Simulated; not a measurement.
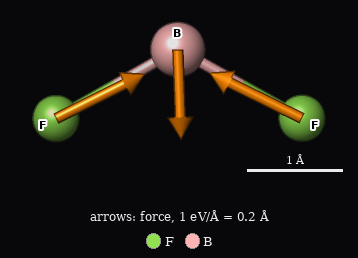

Starting geometry of BF$_{2}$ (multiplicity 2) with the computed forces as orange arrows. Style: ball-and-stick. Shown face on.

The run prepares the start of a later molecular dynamics calculation, from a guessed geometry.

The calculation used UKS PBE0/def2-SVP. (collinear spin; force threshold 0.02 eV/Å; at most 40 steps)

**Is this structure relaxed? If not, where do the atoms go?**

It isn't relaxed: the largest force vector, on an F atom, is 5.47 eV/Å. The atoms end up moving mostly along the starting forces (cosine between the two patterns 0.91). Over 4 geometry steps the energy falls by 111.0 kJ/mol. Largest force component: 5.3 eV/Å at the start, 0.00069 eV/Å at the end. The largest move after the best rigid fit is that of an F atom, 0.16 Å. By element the largest moves are F 0.16 Å, B 0.05 Å. Some distances before and after: B–F 1.494 → 1.307 Å.

Time and hardware: the PBE0/def2-SVP relaxation behind this (3 atoms in its input) needed 6.7 s on one thread of Arm Neoverse V1, with a peak memory of 0.098 GiB. The host was shared, so the time is rough. The program was a development build.
